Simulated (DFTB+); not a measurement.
**Run report: C$_{4}$H$_{5}$O (charge −1), single-point calculation**

The run: single-point calculation of C$_{4}$H$_{5}$O, charge −1. Method and program: DFTB2, R-SCC, COSMO solvent methanole (DFTB+ 25.1).

The geometry comes from this level: GFN2-xTB.

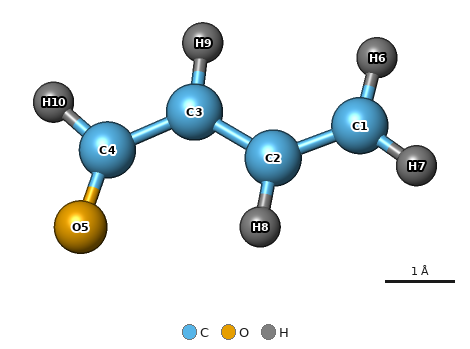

The structure as given in the input (ball-and-stick view, seen at a tilt; atoms are numbered from 1 in the order of the input). Bond lengths as drawn: C–C 1.35 to 1.41 Å, C–H 1.08 to 1.13 Å and C–O 1.25 Å.

## Input (dftb_in.hsd)
```
Geometry = xyzFormat {
  <<< "mol.xyz"
}

Hamiltonian = DFTB {
  SCC = Yes
  SlaterKosterFiles = Type2FileNames {
    Prefix = "slakos/"
    Separator = ""
    Suffix = ".spl"
    LowerCaseTypeName = Yes
  }
  MaxAngularMomentum {
    C = "p"
    O = "p"
    H = "s"
  }
  Charge = -1
  Solvation = Cosmo {
    Solvent = fromName {
      "methanole"
    }
    RadiiScaling {
      C = 1.1
      O = 1.1
      H = 1.1
    }
    AngularGrid = 26
    FreeEnergyShift [kcal/mol] = 0.0
    Solver = DomainDecomposition {
      MaxMoment = 10
      Accuracy = 1e-08
    }
  }
}

Options {
  WriteResultsTag = Yes
}

ParserOptions {
  ParserVersion = 14
}
```

## File mol.xyz
```
10

C     -0.895700    -1.586900     0.460350
C     -0.490490    -0.476960    -0.184740
C      0.496880     0.441790     0.238520
C      0.861810     1.562890    -0.481010
O      0.437150     1.984770    -1.578640
H     -0.471570    -1.878420     1.411450
H     -1.658490    -2.241450     0.062280
H     -0.951370    -0.235480    -1.138100
H      0.999740     0.257910     1.184260
H      1.672040     2.171850     0.025630
```

Command:
```bash
dftb+ > run.log
```

## What the program printed
```
|  DFTB+ development version (commit: a23bfb2)

Reading input file 'dftb_in.hsd'
Parser version: 14

--------------------------------------------------------------------------------
Reading SK-files:
./slakos/cc.spl
./slakos/co.spl
./slakos/ch.spl
./slakos/oo.spl
./slakos/oh.spl
./slakos/hh.spl
Done.

Processed input in HSD format written to 'dftb_pin.hsd'

Starting initialization...
--------------------------------------------------------------------------------
WARNING!
-> Dipole printed for a charged system : origin dependent quantity
OpenMP threads:              1
Chosen random seed:          54158797
Current stacksize:           unlimited
Mode:                        Static calculation
Self consistent charges:     Yes
SCC-tolerance:                 0.100000E-04
Max. scc iterations:                    100
Shell resolved Hubbard:      No
Spin polarisation:           No
Nr. of up electrons:            14.000000
Nr. of down electrons:          14.000000
Periodic boundaries:         No
Electronic solver:           Relatively robust
Mixer:                       Broyden mixer
Mixing parameter:                  0.200000
Nr. of chrg. vec. in memory:            100
Max. SCC-cycles:                        100
Electronic temperature:              0.100000E-07 H      0.272114E-06 eV
Initial charges:             Set automatically (system chrg:  -0.100E+01)
Included shells:             C:  s, p
                             O:  s, p
                             H:  s
Solvation:                   conductor like screening model
Dielectric constant:           3.360000E+01
Free energy shift:             0.000000E+00 H      0.000000E+00 eV
Grid points:                   2.600000E+02 total            26 per atom
Solver:                      domain decomposition
SASA model:                  No
Solvated fields rescaled:    Yes
Extra options:
                             Mulliken analysis

--------------------------------------------------------------------------------

***  Geometry step: 0

 iSCC Total electronic   Diff electronic      SCC error
    1   -0.12489973E+02    0.00000000E+00    0.62990369E+00
    2   -0.12496279E+02   -0.12489973E+02    0.43604419E+00
    3   -0.12501934E+02   -0.63060735E-02    0.77655321E-01
    4   -0.12502171E+02   -0.56545538E-02    0.38607616E-01
    5   -0.12502220E+02   -0.23690379E-03    0.78665020E-02
    6   -0.12502222E+02   -0.49642029E-04    0.10041860E-02
    7   -0.12502222E+02   -0.18363867E-05    0.62011753E-03
    8   -0.12502222E+02   -0.78061344E-08    0.62456094E-04
    9   -0.12502222E+02   -0.52550071E-08    0.15899966E-04
   10   -0.12502222E+02    0.44302340E-10    0.14749115E-04
   11   -0.12502222E+02   -0.45659476E-10    0.34393230E-05

Total Energy:                      -12.1618120535 H         -330.9397 eV
Extrapolated to 0K:                -12.1618120535 H         -330.9397 eV
Total Mermin free energy:          -12.1618120535 H         -330.9397 eV
Force related energy:              -12.1618120535 H         -330.9397 eV

Cavity information written to dftbp.cosmo

--------------------------------------------------------------------------------
--------------------------------------------------------------------------------
SCC                                    +       0.06 ( 97.2%)       0.07 ( 98.6%)
--------------------------------------------------------------------------------
Missing                                +       0.00 (  2.8%)       0.00 (  1.4%)
Total                                  =       0.06 (100.0%)       0.07 (100.0%)
--------------------------------------------------------------------------------
```

## File detailed.out
```
Fermi distribution function

Calculation with static geometry

********************************************************************************
 iSCC Total electronic   Diff electronic      SCC error
   11   -0.12502222E+02   -0.45659476E-10    0.34393230E-05
********************************************************************************

 Total charge:    -1.00000000

 Atomic gross charges (e)
 Atom           Charge
    1      -0.38177245
    2      -0.01412052
    3      -0.37529344
    4       0.24255551
    5      -0.62345058
    6       0.05597194
    7       0.05943122
    8       0.03808422
    9       0.04640333
   10      -0.04780922

Nr. of electrons (up):     28.00000000
Atom populations (up)
 Atom       Population
    1       4.38177245
    2       4.01412052
    3       4.37529344
    4       3.75744449
    5       6.62345058
    6       0.94402806
    7       0.94056878
    8       0.96191578
    9       0.95359667
   10       1.04780922

l-shell populations (up)
 Atom Sh.   l       Population
    1   1   0       1.24762934
    1   2   1       3.13414311
    2   1   0       1.19397949
    2   2   1       2.82014104
    3   1   0       1.20252033
    3   2   1       3.17277311
    4   1   0       1.13812937
    4   2   1       2.61931512
    5   1   0       1.77269678
    5   2   1       4.85075380
    6   1   0       0.94402806
    7   1   0       0.94056878
    8   1   0       0.96191578
    9   1   0       0.95359667
   10   1   0       1.04780922

Orbital populations (up)
 Atom Sh.   l   m       Population  Label
    1   1   0   0       1.24762934  s
    1   2   1  -1       1.02848193  p_y
    1   2   1   0       1.00883486  p_z
    1   2   1   1       1.09682632  p_x
    2   1   0   0       1.19397949  s
    2   2   1  -1       0.93175181  p_y
    2   2   1   0       0.94178507  p_z
    2   2   1   1       0.94660416  p_x
    3   1   0   0       1.20252033  s
    3   2   1  -1       1.03344516  p_y
    3   2   1   0       1.02209376  p_z
    3   2   1   1       1.11723419  p_x
    4   1   0   0       1.13812937  s
    4   2   1  -1       0.89763263  p_y
    4   2   1   0       0.83167790  p_z
    4   2   1   1       0.89000459  p_x
    5   1   0   0       1.77269678  s
    5   2   1  -1       1.74819392  p_y
    5   2   1   0       1.42809454  p_z
    5   2   1   1       1.67446534  p_x
    6   1   0   0       0.94402806  s
    7   1   0   0       0.94056878  s
    8   1   0   0       0.96191578  s
    9   1   0   0       0.95359667  s
   10   1   0   0       1.04780922  s

Fermi level:                        -0.0806063006 H           -2.1934 eV
Band energy:                       -10.7486891923 H         -292.4867 eV
TS:                                  0.0000000000 H            0.0000 eV
Band free energy (E-TS):           -10.7486891923 H         -292.4867 eV
Extrapolated E(0K):                -10.7486891923 H         -292.4867 eV
Input / Output electrons (q):     28.0000000000     28.0000000000

Energy H0:                         -12.5552503461 H         -341.6457 eV
Energy SCC:                          0.1665990607 H            4.5334 eV
Solvation energy:                   -0.1135708023 H           -3.0904 eV
Total Electronic energy:           -12.5022220877 H         -340.2028 eV
Repulsive energy:                    0.3404100342 H            9.2630 eV
Total energy:                      -12.1618120535 H         -330.9397 eV
Extrapolated to 0:                 -12.1618120535 H         -330.9397 eV
Total Mermin free energy:          -12.1618120535 H         -330.9397 eV
Force related energy:              -12.1618120535 H         -330.9397 eV

Non-constrained calculation

SCC converged

Warning: dipole moment is not defined absolutely!
Dipole moment:   -0.26768787   -2.09682315    1.94943351 au
Dipole moment:   -0.68039475   -5.32959327    4.95496615 Debye
```

## File band.out
```
 KPT            1  SPIN            1  KWEIGHT    1.0000000000000000
     1    -22.7027  2.00000
     2    -17.4624  2.00000
     3    -15.4236  2.00000
     4    -12.7128  2.00000
     5    -11.0646  2.00000
     6     -9.9295  2.00000
     7     -9.3216  2.00000
     8     -8.4487  2.00000
     9     -8.2418  2.00000
    10     -8.2074  2.00000
    11     -7.2086  2.00000
    12     -6.7934  2.00000
    13     -4.7285  2.00000
    14     -3.9978  2.00000
    15     -0.3890  0.00000
    16      2.2909  0.00000
    17      8.3156  0.00000
    18      9.9891  0.00000
    19     12.4892  0.00000
    20     12.9452  0.00000
    21     15.2687  0.00000
    22     20.3266  0.00000
    23     21.2785  0.00000
    24     26.9785  0.00000
    25     29.4324  0.00000
```

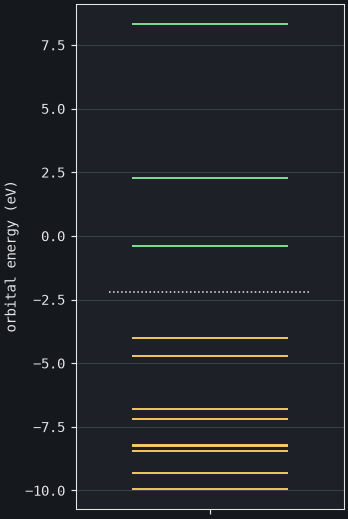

Orbital energies near the frontier; the dotted line parts filled from empty levels, and levels within 0.02 eV of each other stand side by side. Highest filled −4.00 eV, lowest empty −0.39 eV, 3.61 eV apart.

## Key numbers

| quantity | value |
| --- | --- |
| outcome | converged |
| Mermin free energy | −12.161812 hartree |
| solvation energy | −0.113571 hartree |
| basis functions | 25 |
| HOMO | −4.00 eV |
| LUMO | −0.39 eV |
| hardware | 1 thread of Intel Xeon (Sapphire Rapids), 32 GiB of memory available, shared host |
| peak memory | 0.072 GiB |

Settings chosen away from the usual ones: angular_grid. These settings are looser than, or depart from, a standard set-up, so the numbers are not reference values for this system.

Run time: the DFTB+ run behind this (10 atoms in its input) took 0.12 s of wall time on one thread of Intel Xeon Platinum 8488C (Sapphire Rapids). The machine was shared, so the time is rough.
